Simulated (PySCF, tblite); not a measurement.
**C5H11AsGaN: geometry, infrared bands and NMR shifts**

Wanted: the infrared bands and NMR shifts of C5H11AsGaN (`C=[N][Ga@@H-]([AsH3+])[C]#CCC`), by calculation.

Computed with tblite 0.8.0 and PySCF 2.14.0, with density-fitted response routines of our own, on a single molecule in the gas phase. Atoms count from 0, in the outputs and in this text.

### 1 Starting geometry

19 atoms, charge 0, multiplicity 1; geometry from: force field or distance geometry start.

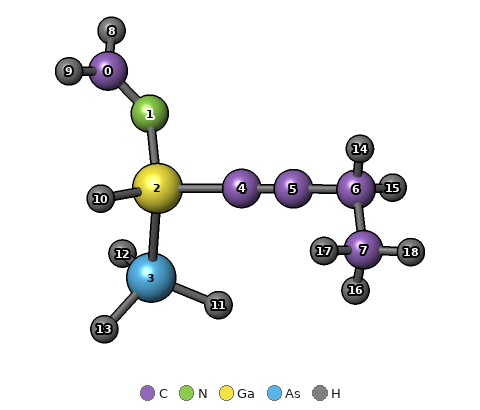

The starting geometry (carbon purple, nitrogen green, gallium yellow, arsenic blue, hydrogen grey), atoms numbered; sticks join atoms by distance.

### 2 Geometry optimisation with GFN2-xTB

The job: settings as JSON, then the geometry in Å.

```
{"job": {"kind": "relax", "xc": "GFN2-xTB", "basis": "xTB"}, "charge": 0, "multiplicity": 1}
C     -2.949400     2.558500    -0.871900
N     -2.313900     1.488100    -1.033000
Ga    -1.562600     0.409800     0.329200
As    -2.605300    -1.807900     0.046100
C      0.361900     0.257900     0.011800
C      1.548800     0.164200    -0.176200
C      3.009100     0.057000    -0.370900
C      3.637900    -0.817400     0.717500
H     -3.308400     3.046500    -1.793500
H     -3.182300     3.017900     0.095300
H     -1.910100     0.889000     1.813700
H     -1.638200    -2.791900    -0.665300
H     -3.883200    -1.678300    -0.833000
H     -3.072400    -2.335900     1.441800
H      3.477800     1.047000    -0.283300
H      3.169800    -0.381800    -1.362100
H      3.096400    -1.790800     0.673200
H      3.398700    -0.372400     1.698700
H      4.715600    -0.950100     0.554400
```

Command:

```
> OMP_NUM_THREADS=1 python probes_run.py task.json out
```

One launch serves the whole session: the jobs run in the order shown.

Standard output:

```text
step      E/eV     max force
  0    -615.91614    1.510
  1    -616.04713    2.317
  2    -616.34104    2.343
  3    -616.58557    1.064
  4    -616.72751    0.869
  5    -616.77935    0.623
  6    -616.81632    0.574
  7    -616.83595    0.455
  8    -616.85346    0.311
  9    -616.87124    0.314
 10    -616.88344    0.293
 11    -616.89724    0.291
 12    -616.91360    0.354
 13    -616.93118    0.452
 14    -616.94417    0.330
 15    -616.95258    0.212
 16    -616.95943    0.162
 17    -616.96535    0.217
 18    -616.97017    0.198
 19    -616.97407    0.149
 20    -616.97715    0.127
 21    -616.97948    0.121
 22    -616.98104    0.085
 23    -616.98225    0.112
 24    -616.98358    0.107
 25    -616.98527    0.115
 26    -616.98746    0.159
 27    -616.99040    0.191
 28    -616.99397    0.187
 29    -616.99729    0.138
 30    -616.99969    0.099
 31    -617.00138    0.098
 32    -617.00290    0.141
 33    -617.00473    0.166
 34    -617.00665    0.130
 35    -617.00822    0.092
 36    -617.00946    0.081
 37    -617.01069    0.127
 38    -617.01226    0.153
 39    -617.01415    0.131
 40    -617.01579    0.085
 41    -617.01680    0.068
 42    -617.01754    0.075
 43    -617.01827    0.106
 44    -617.01899    0.106
 45    -617.01975    0.079
 46    -617.02087    0.077
 47    -617.02174    0.082
 48    -617.02321    0.109
 49    -617.02459    0.106
 50    -617.02572    0.082
 51    -617.02642    0.081
 52    -617.02698    0.072
 53    -617.02753    0.089
 54    -617.02804    0.074
 55    -617.02839    0.038
 56    -617.02859    0.038
 57    -617.02873    0.036
 58    -617.02889    0.051
 59    -617.02910    0.048
 60    -617.02929    0.030
 61    -617.02943    0.029
 62    -617.02957    0.032
 63    -617.02978    0.038
 64    -617.03002    0.039
 65    -617.03023    0.038
 66    -617.03044    0.045
 67    -617.03073    0.052
 68    -617.03117    0.059
 69    -617.03169    0.057
 70    -617.03208    0.046
 71    -617.03229    0.030
 72    -617.03244    0.036
 73    -617.03265    0.037
 74    -617.03293    0.041
 75    -617.03321    0.048
 76    -617.03345    0.043
 77    -617.03373    0.062
 78    -617.03416    0.070
 79    -617.03476    0.063
 80    -617.03547    0.062
 81    -617.03617    0.073
 82    -617.03694    0.095
 83    -617.03777    0.118
 84    -617.03907    0.096
 85    -617.04071    0.092
 86    -617.04133    0.069
 87    -617.04187    0.062
 88    -617.04252    0.066
 89    -617.04296    0.073
 90    -617.04361    0.062
 91    -617.04397    0.052
 92    -617.04422    0.049
 93    -617.04446    0.034
 94    -617.04471    0.036
 95    -617.04487    0.030
 96    -617.04502    0.023
 97    -617.04516    0.032
 98    -617.04535    0.048
 99    -617.04563    0.060
100    -617.04597    0.056
101    -617.04630    0.038
102    -617.04657    0.042
103    -617.04687    0.049
104    -617.04734    0.054
105    -617.04840    0.085
106    -617.05015    0.145
107    -617.05242    0.112
108    -617.05543    0.119
109    -617.05577    0.219
110    -617.05807    0.117
111    -617.05955    0.101
112    -617.06133    0.107
113    -617.06348    0.143
114    -617.06452    0.105
115    -617.06596    0.082
116    -617.06733    0.087
117    -617.06867    0.076
118    -617.07010    0.078
119    -617.07181    0.109
120    -617.07343    0.137
121    -617.07269    0.195
122    -617.07508    0.146
123    -617.07561    0.070
124    -617.07614    0.073
125    -617.07715    0.078
126    -617.07806    0.084
127    -617.08083    0.138
128    -617.08267    0.114
129    -617.08477    0.101
130    -617.08635    0.118
131    -617.08811    0.096
132    -617.08848    0.154
133    -617.09006    0.080
134    -617.09108    0.073
135    -617.09338    0.080
136    -617.09526    0.098
137    -617.09683    0.089
138    -617.09801    0.066
139    -617.09884    0.044
140    -617.09941    0.053
141    -617.09981    0.062
142    -617.10012    0.047
143    -617.10053    0.040
144    -617.10117    0.053
145    -617.10208    0.074
146    -617.10350    0.086
147    -617.10547    0.131
148    -617.10726    0.120
149    -617.10847    0.132
150    -617.10932    0.081
151    -617.11003    0.055
152    -617.11063    0.055
153    -617.11093    0.054
154    -617.11136    0.048
155    -617.11171    0.046
156    -617.11205    0.051
157    -617.11229    0.042
158    -617.11250    0.030
159    -617.11270    0.030
160    -617.11286    0.024
161    -617.11298    0.023
162    -617.11309    0.023
163    -617.11322    0.023
164    -617.11338    0.027
165    -617.11357    0.033
166    -617.11376    0.030
167    -617.11396    0.033
168    -617.11419    0.033
169    -617.11442    0.036
170    -617.11465    0.040
171    -617.11494    0.047
172    -617.11539    0.044
173    -617.11606    0.053
174    -617.11676    0.063
175    -617.11741    0.063
176    -617.11784    0.045
177    -617.11819    0.036
178    -617.11836    0.034
179    -617.11857    0.030
180    -617.11868    0.023
181    -617.11878    0.017
182    -617.11883    0.017
183    -617.11888    0.015
184    -617.11892    0.018
185    -617.11898    0.016
186    -617.11904    0.020
187    -617.11911    0.019
188    -617.11917    0.015
189    -617.11923    0.017
190    -617.11930    0.015
191    -617.11935    0.010
192    -617.11938    0.013
193    -617.11940    0.011
194    -617.11941    0.012
195    -617.11943    0.009
```

Hardware: 1 thread of Arm Neoverse V1, shared host.

Along the way: (not every step is listed)

```tsv
step	energy from step 0 (eV)	largest force (eV/Å)
0	0.0000	1.5098
1	-0.1310	2.3166
2	-0.4249	2.3425
3	-0.6694	1.0645
4	-0.8114	0.8694
5	-0.8632	0.6230
6	-0.9002	0.5738
7	-0.9198	0.4550
8	-0.9373	0.3107
26	-1.0713	0.1586
44	-1.1028	0.1056
62	-1.1134	0.0317
80	-1.1193	0.0624
98	-1.1292	0.0480
116	-1.1512	0.0867
134	-1.1749	0.0734
152	-1.1945	0.0555
170	-1.1985	0.0402
188	-1.2030	0.0154
190	-1.2032	0.0153
191	-1.2032	0.0102
192	-1.2032	0.0128
193	-1.2033	0.0106
194	-1.2033	0.0116
195	-1.2033	0.0094
```

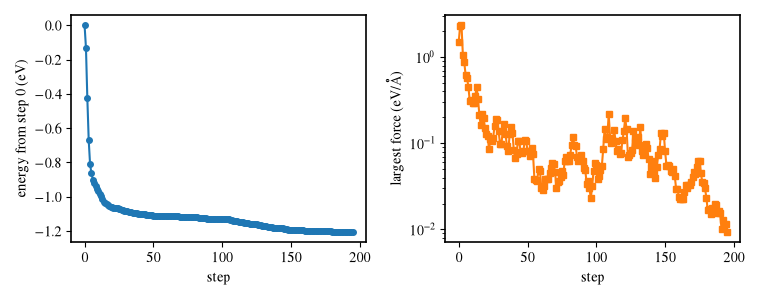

Energy and force, step by step.

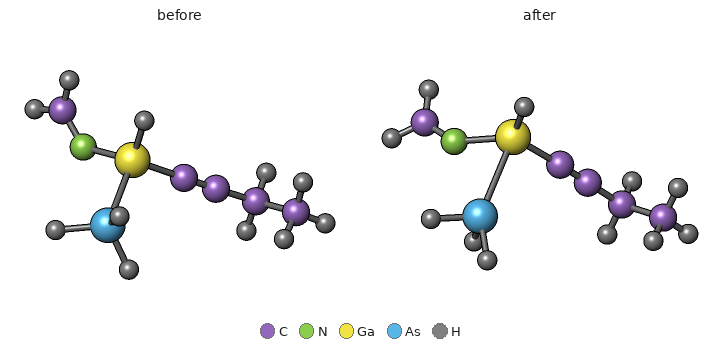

Before and after, at one scale.

Close pairs (by a distance rule), those that changed most:

```tsv
bond	before (Å)	after (Å)	change (Å)
Ga2–As3	2.467	2.782	+0.315
As3–H11	1.552	1.485	-0.067
As3–H12	1.556	1.490	-0.067
Ga2–H10	1.598	1.547	-0.051
As3–H13	1.564	1.516	-0.047
N1–Ga2	1.893	1.860	-0.032
C7–H16	1.115	1.088	-0.027
C5–C6	1.477	1.452	-0.025
```

The next job starts from the end point, and lists it.

### 3 Infrared spectrum with GFN2-xTB

The job: settings as JSON, then the geometry in Å.

```
{"job": {"kind": "ir", "xc": "GFN2-xTB", "basis": "xTB"}, "charge": 0, "multiplicity": 1}
C     -3.067724     2.278886    -1.070080
N     -2.577612     1.339639    -0.405272
Ga    -1.394697     0.911993     0.965394
As    -2.490257    -1.530101     0.205903
C      0.441979     0.515560     0.460758
C      1.566504     0.275370     0.077740
C      2.921338    -0.041329    -0.338261
C      3.617704    -0.944374     0.681064
H     -3.780779     2.074923    -1.877263
H     -2.843203     3.342527    -0.917474
H     -1.817035     1.066286     2.445818
H     -1.932465    -1.554909    -1.170061
H     -3.880148    -1.529496    -0.330328
H     -2.504196    -3.045937     0.233301
H      3.481769     0.891496    -0.455076
H      2.882655    -0.539447    -1.312083
H      3.070619    -1.877672     0.795834
H      3.666006    -0.453927     1.650739
H      4.629740    -1.170235     0.351885
```

Standard output:

```text
mode    cm-1     km/mol
  1      -4.1      0.12
  2      16.6      7.50
  3      35.3      4.83
  4      42.5      2.39
  5      75.4      4.79
  6     100.7      6.70
  7     107.8      2.19
  8     108.7      6.99
  9     136.8      9.90
 10     177.0     22.81
 11     190.9      5.79
 12     202.0      1.38
 13     211.7     14.08
 14     235.4      5.71
 15     324.1      1.18
 16     338.4     15.74
 17     353.2     47.43
 18     405.2    216.14
 19     436.3     50.88
 20     493.3     18.40
 21     561.6    268.43
 22     809.6      7.10
 23     931.2      0.71
 24     954.4    367.44
 25    1001.1    110.66
 26    1002.9     24.03
 27    1011.8    109.47
 28    1069.5      0.09
 29    1078.1      3.69
 30    1085.7      1.04
 31    1143.2      1.20
 32    1226.0      0.33
 33    1309.3      3.34
 34    1408.3      1.05
 35    1449.1      1.01
 36    1464.7      2.55
 37    1494.2      3.01
 38    1501.8      2.55
 39    1682.0    400.63
 40    1732.1    266.89
 41    1818.6    848.04
 42    1988.7    534.65
 43    2031.0    400.26
 44    2250.7    162.39
 45    2807.7    106.56
 46    2865.1    142.92
 47    2938.8     25.84
 48    2953.1     33.69
 49    3032.6     54.00
 50    3037.1     36.03
 51    3042.3     22.23
```

Hardware: 1 thread of Arm Neoverse V1, shared host.

The strongest bands and the atoms that carry them (share of the mass-weighted mode):

```tsv
cm⁻¹	km/mol	atoms
405	216.1	H10 85 %
562	268.4	H10 86 %
954	367.4	H11 34 %, H12 33 %, H13 30 %
1682	400.6	H10 97 %
1732	266.9	C0 50 %, N1 46 %
1819	848.0	H13 98 %
1989	534.6	H12 96 %
2031	400.3	H11 96 %
```

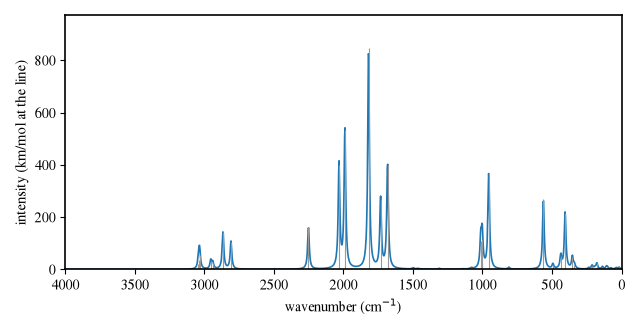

The infrared spectrum from these modes, unscaled. Lines are broadened to a width of 14 cm⁻¹ (Lorentzian).

### 4 NMR shieldings: PBE0/pcSseg-1

Settings changed since step 3:

```diff
@@ -1,2 +1,2 @@
-{"job": {"kind": "ir", "xc": "GFN2-xTB", "basis": "xTB"}, "charge": 0, "multiplicity": 1}
+{"job": {"kind": "nmr", "xc": "PBE0", "basis": "pcSseg-1"}, "charge": 0, "multiplicity": 1}
 C     -3.067724     2.278886    -1.070080
```

Method: GIAO PBE0/pcSseg-1 NMR shielding, non-relativistic, gas phase.

Standard output:

```text
coarse grid: 72960 points
cycle   1  E = -4411.0816996914  dE = -7.027e-01  |g| = 1.294e+00  |ddm| = 4.362e+00
cycle   2  E = -4410.9155733747  dE =  1.661e-01  |g| = 1.525e+00  |ddm| = 1.952e+00
cycle   3  E = -4411.2084005176  dE = -2.928e-01  |g| = 3.678e-01  |ddm| = 1.347e+00
cycle   4  E = -4411.2337654585  dE = -2.536e-02  |g| = 1.330e-01  |ddm| = 3.113e-01
cycle   5  E = -4411.2368581199  dE = -3.093e-03  |g| = 3.263e-02  |ddm| = 1.188e-01
cycle   6  E = -4411.2370221909  dE = -1.641e-04  |g| = 1.420e-02  |ddm| = 2.932e-02
cycle   7  E = -4411.2370680225  dE = -4.583e-05  |g| = 4.291e-03  |ddm| = 1.230e-02
cycle   8  E = -4411.2370720439  dE = -4.021e-06  |g| = 7.205e-04  |ddm| = 3.449e-03
final grid: 152488 points
cycle   9  E = -4411.2371009417  dE =  9.575e-08  |g| = 1.018e-03  |ddm| = 2.323e-03
cycle  10  E = -4411.2371003159  dE =  6.258e-07  |g| = 1.883e-03  |ddm| = 2.479e-03
cycle  11  E = -4411.2371011884  dE = -8.725e-07  |g| = 3.488e-04  |ddm| = 1.556e-03
cycle  12  E = -4411.2371012188  dE = -3.040e-08  |g| = 2.274e-05  |ddm| = 2.896e-04
cycle  13  E = -4411.2371012189  dE = -8.731e-11  |g| = 1.076e-05  |ddm| = 2.499e-05
converged SCF energy = -4411.2371012189

GIAO shielding tensors (ppm)
atom      isotropic    diamagn.    paramagn.     s11        s22        s33       span
  0 C       17.935     250.348    -232.413    -76.516      7.898    122.422    198.938
  1 N     -207.248     337.732    -544.980   -636.421   -205.936    220.612    857.033
  2 Ga    1482.230    2639.004   -1156.774   1409.884   1481.749   1555.055    145.171
  3 As    1897.900    2877.022    -979.122   1850.865   1891.246   1951.590    100.725
  4 C       94.348     266.558    -172.210      9.204     12.320    261.520    252.316
  5 C       66.982     273.165    -206.184    -36.548    -30.176    267.669    304.217
  6 C      169.687     249.613     -79.926    159.654    168.023    181.383     21.729
  7 C      169.561     245.702     -76.141    156.832    165.265    186.585     29.753
  8 H       22.673      28.455      -5.782     20.935     22.024     25.060      4.126
  9 H       22.723      29.199      -6.476     20.574     20.991     26.603      6.029
 10 H       26.239      27.960      -1.721     20.045     21.651     37.021     16.975
 11 H       28.759      31.690      -2.931     22.368     24.125     39.784     17.416
 12 H       28.953      28.860       0.093     21.460     23.268     42.131     20.671
 13 H       28.203      28.739      -0.537     20.609     21.675     42.324     21.715
 14 H       29.349      29.076       0.273     23.990     28.468     35.588     11.598
 15 H       29.347      31.679      -2.332     24.063     28.839     35.139     11.076
 16 H       30.432      30.222       0.210     26.448     29.518     35.331      8.883
 17 H       30.376      28.836       1.541     26.683     28.806     35.639      8.956
 18 H       30.663      26.105       4.559     26.176     27.577     38.237     12.061
```

Run time: 70 s. Hardware: 1 thread of Arm Neoverse V1, shared host; peak memory 1.1 GiB.

The references, computed at this level on geometries of the same kind, shield at (ppm): 1H TMS 31.72, 13C TMS 186.9, 15N NH3 267.7, 75As AsH3 1989. Their shielding less the atom's gives the shift. The references are single molecules in the gas phase, so shifts against H2O, NH3, PH3, H3PO4 or CFCl3 are not on the usual liquid scales and can be off by tens of ppm. Shifts against hydride references such as AlH4− lie on their own scale. Atoms listed in one row are averaged.

```tsv
atoms	environment	σ (ppm)	δ (ppm)
C0	C=N carbon	17.9	169.0
C5	alkyne carbon	67.0	119.9
C4	alkyne carbon	94.3	92.6
C7	methyl carbon	169.6	17.4
C6	propargylic sp3 CH2	169.7	17.2
H8	hydrogen on a C=N carbon	22.67	9.04
H9	hydrogen on a C=N carbon	22.72	8.99
H10	hydrogen on a Ga bonded to C, As, N	26.24	5.48
H11, H12, H13	hydrogen on an arsenic bonded to Ga	28.64	3.08
H15	hydrogen on a propargylic sp3 CH2	29.35	2.37
H14	hydrogen on a propargylic sp3 CH2	29.35	2.37
H16, H17, H18	hydrogen on a methyl carbon	30.49	1.23
N1	imine nitrogen	-207.2	475.0
Ga2	Ga bonded to C, As, N, H	1482	–
As3	arsenic bonded to Ga, 3 H	1898	91
```

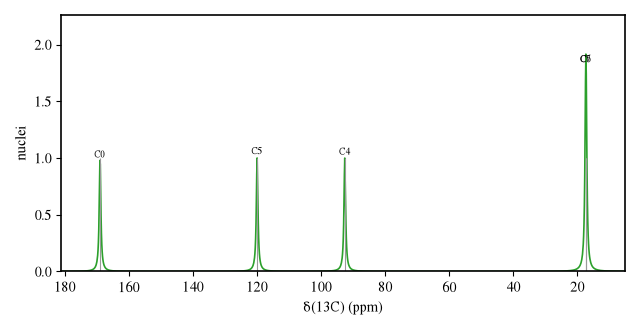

13C lines at the computed shifts, without couplings. Lines are broadened to a width of 0.61 ppm (Lorentzian).

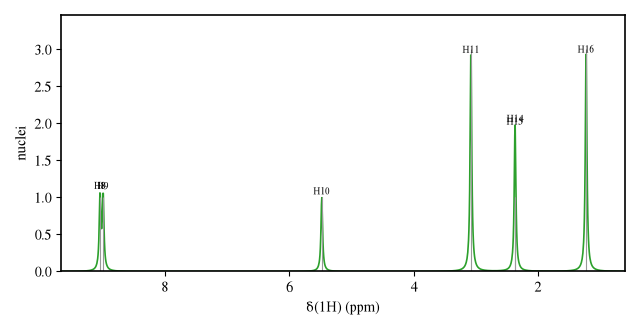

1H lines at the computed shifts, without couplings. Lines are broadened to a width of 0.03 ppm (Lorentzian).

Charges from the same density, by scheme (e):

```tsv
atoms	Mulliken	IAO	Hirshfeld	ESP fit
C0	0.06	-0.08	0.01	0.02
N1	-0.69	-0.49	-0.26	-0.47
Ga2	0.88	0.59	0.38	0.81
As3	-0.15	0.24	0.18	-0.04
C4	-0.49	-0.37	-0.24	-0.52
C5	-0.05	-0.02	-0.04	-0.01
C6	-0.20	-0.27	-0.05	0.18
C7	-0.27	-0.41	-0.11	-0.25
```

Hirshfeld charges:

C0 0.01; N1 -0.26; Ga2 0.38; As3 0.18; C4 -0.24; C5 -0.04; C6 -0.05; C7 -0.11; H8 0.04; H9 0.04; H10 -0.13; H11 -0.01; H12 -0.01; H13 -0.03; H14 0.06; H15 0.05; H16 0.04; H17 0.04; H18 0.04

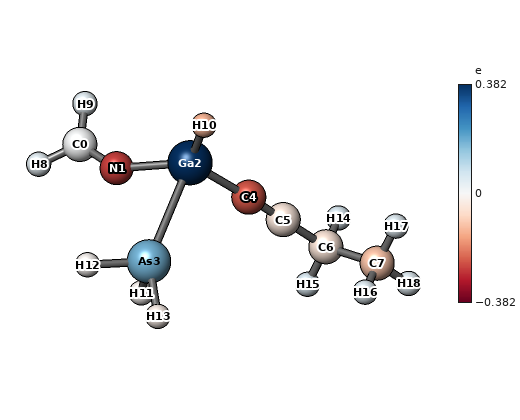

Hirshfeld charges, as colours on the atoms.

Mayer bond orders: C0–N1 2.01, N1–Ga2 0.74, Ga2–As3 0.21, Ga2–C4 0.81, C4–C5 2.64, C5–C6 1.08, C6–C7 1.06.

### 5 Results

| quantity | value |
| --- | --- |
| strongest single infrared mode (GFN2-xTB) | 1819 cm⁻¹, 848 km/mol |
| zero-point energy (GFN2-xTB) | 81.0 kcal/mol |
| 13C shifts against TMS (PBE0/pcSseg-1) | 169.0, 119.9, 92.6, 17.4, 17.2 ppm |
| 1H shifts against TMS (PBE0/pcSseg-1, means over atoms taken as alike) | 9.04, 8.99, 5.48, 3.08, 2.37, 2.37, 1.23 ppm |
| 15N shifts against NH3 (PBE0/pcSseg-1) | 475.0 ppm |
| 75As shifts against AsH3 (PBE0/pcSseg-1) | 91 ppm |
| shieldings of Ga (PBE0/pcSseg-1) | Ga2 1482.2 ppm |

What this shows: Relaxing lowered the energy by 1.203 eV in 195 steps; the close pair that moved most is Ga2–As3, from 2.467 to 2.782 Å. The lowest mode is slightly imaginary (4i cm⁻¹), a soft motion within the noise of the Hessian, so the minimum is not strictly shown. The strongest single mode, at 1819 cm⁻¹, moves mainly H13. Unscaled tight-binding wavenumbers are off by several per cent, some by more. Its intensities can rank the bands wrongly. At PBE0/pcSseg-1: The largest span, 857 ppm, is at N1, where the paramagnetic term is -545 ppm. Spin-orbit coupling is left out, which matters for shieldings and couplings at and beside the heavy atoms.
